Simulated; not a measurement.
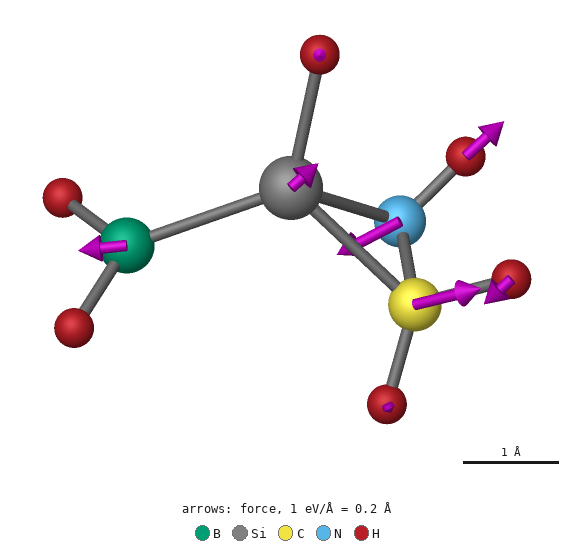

Starting geometry of CH$_{6}$BNSi (coarse preliminary run) with the computed forces as purple arrows. Style: ball-and-stick. Shown face on.

The start comes from a force field.

Computed with an electronic-structure code, RKS PBE-D4/def2-SVP. (force threshold 0.03 eV/Å; at most 200 steps)

**What follows when this structure is relaxed?**

It isn't relaxed: the largest force vector, on the C atom, is 4.07 eV/Å. The final displacements have little in common with the starting forces (cosine between the two patterns −0.03). The largest move after the best rigid fit is that of an H atom, 1.18 Å. By element the largest moves are H 1.18 Å, N 0.95 Å, Si 0.87 Å, B 0.71 Å, C 0.26 Å. Among the contacts that change: B–N 3.054 → 1.480 Å, B–Si 1.879 → 2.233 Å, N–Si 1.848 → 2.065 Å, C–Si 1.813 → 1.960 Å. New bonds form: B–N (3.05 → 1.48 Å). Among the angles between lasting bonds that change: B–Si–N 110.0° → 40.0°, B–Si–C 114.2° → 74.1°, C–Si–H 122.2° → 97.4°. Among other motions, torsion angles change about N–Si by about 20°. After 20 accepted moves (22 points after the start) the energy has fallen by 2.390 eV. The largest force component goes from 3.8 to 0.025 eV/Å. The line search rejected the trial steps at points 5, 10 of the run, counted from 0.

The run behind this (10 atoms in its input) needed 41 s of wall time on 2 threads of Arm Neoverse V1. Launch command: `dft run in.yaml --threads 2 --pin off --events-out ev --progress --plain --max-ram 4352MiB`. The host was shared, and the program was a development build.
